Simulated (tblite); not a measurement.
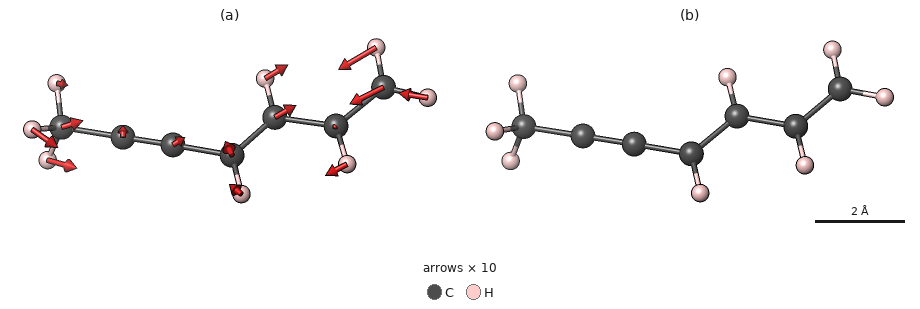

The structure of C$_{7}$H$_{8}$ (charge +1, multiplicity 2) before (left) and after (right) a relaxation, at one scale. The red arrows give the displacements, 10 times their true length.

Style: ball-and-stick. Shown at a tilt.

Method: tblite 0.8.0, GFN2-xTB geometry optimisation, gas phase. 

Q: What changed between the two?

A: After 31 geometry steps the energy has fallen by 8.92 kcal/mol. The atom that moves furthest after the best rigid fit is an H atom (0.10 Å). Largest moves by element: H 0.10 Å, C 0.09 Å. Among the contacts that change: C–C 1.433 → 1.357 Å, C–C 1.468 → 1.413 Å, C–C 1.425 → 1.372 Å, C–C 1.343 → 1.383 Å. Among the angles between lasting bonds that change: C–C–H 116.5° → 119.8°, H–C–H 107.3° → 110.5°, C–C–C 119.9° → 122.8°.

The GFN2-xTB geometry optimisation behind this (15 atoms in its input) needed 0.13 s (wall time) on one thread of Arm Neoverse V2, with a peak memory of 0.18 GiB. The host was shared with other jobs, which can slow a run.
